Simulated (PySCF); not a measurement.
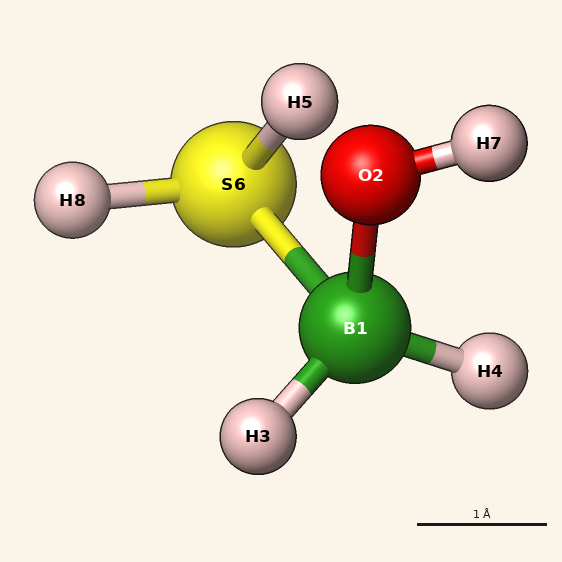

The view is orthographic, and the bar gives the scale. Computed geometry: PBE0-D4/def2-TZVP saddle-point search.

Give an XYZ file in the frame of the picture: x to the right, y up, z towards the viewer, origin at the mean of the atomic positions.

```xyz
8
BH5OS
B    0.26  -0.66   0.08
O    0.39   0.52   1.03
H   -0.49  -1.51   0.46
H    1.31  -1.00  -0.41
H   -0.17   1.09  -0.06
S   -0.68   0.45  -1.37
H    1.31   0.77   1.16
H   -1.93   0.33  -0.89
```

Cost: the calculation behind this (8 atoms in its input) needed 30 s (wall time) on 4 threads of Arm Neoverse V1. The host was shared with other jobs, which can slow a run.
